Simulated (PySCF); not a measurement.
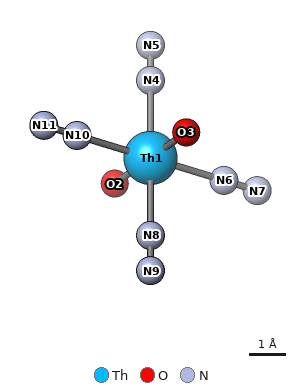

This is the input geometry for a relaxation of ThN8O2. A ball-and-stick model, seen at a tilt.

Computed with RKS r2SCAN, Th Stuttgart RSC 1997 with ECP60, O def2-SVP, N def2-SVP; non-relativistic Hamiltonian with scalar-relativistic core potentials; density fitting (PySCF).

The input:
```
mol = gto.M(atom='''
Th    -0.00000     0.00000     0.00000
O      0.00000    -0.00000     1.82480
O     -0.00000     0.00000    -1.82480
N      2.45020    -0.00000    -0.00000
N      3.56020    -0.00000    -0.00000
N      0.00000     2.45020     0.00000
N      0.00000     3.56020     0.00000
N     -2.45020     0.00000     0.00000
N     -3.56020     0.00000     0.00000
N     -0.00000    -2.45020    -0.00000
N     -0.00000    -3.56020    -0.00000''',
    basis={'Th': 'Stuttgart RSC 1997', 'O': 'def2-SVP', 'N': 'def2-SVP'},
    ecp={'Th': 'Stuttgart RSC 1997'},
    charge=0, spin=0)
mf = dft.RKS(mol, xc='R2SCAN')
mf.grids.atom_grid = (50, 194)  # f atoms: at least (60, 302), unpruned
mf = mf.density_fit()  # Th AutoAux, O def2-universal-JKFIT, N def2-universal-JKFIT
mf.conv_tol = 1e-08; mf.max_cycle = 55
mf.kernel(dm0)
# quasi-Newton relaxation in Cartesian coordinates to a largest gradient under 0.00045 Eh/bohr, steps kept in the point group
```

Launched with:
```bash
OMP_NUM_THREADS=4 python run.py
```

Predict the outcome.

Answer. The largest moves after the best rigid fit, 0.38 Å, are those of N4, N6, N8 and N10. By element the largest moves are N 0.38 Å, O 0.09 Å. Th stays in place. Some distances before and after: Th1–N10 2.450 → 2.831 Å, Th1–O2 1.825 → 1.919 Å, N10–N11 1.110 → 1.104 Å. The energy falls by 1.497 eV in 8 geometry steps. Largest force component: 3.7 eV/Å at the start, 0.003 eV/Å at the end. Cost: 2.4 min on 4 threads of Arm Neoverse V2, on a shared host, peak memory 2.6 GiB.

Final geometry:

```xyz
11

Th    0.0000    0.0000    0.0000
O     0.0000    0.0000    1.9193
O     0.0000    0.0000   -1.9193
N     2.8314    0.0000    0.0000
N     3.9358    0.0000    0.0000
N     0.0000    2.8314    0.0000
N     0.0000    3.9358    0.0000
N    -2.8314    0.0000    0.0000
N    -3.9358    0.0000    0.0000
N     0.0000   -2.8314    0.0000
N     0.0000   -3.9358    0.0000
```

The end point in the same view:

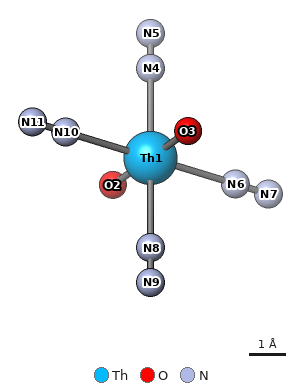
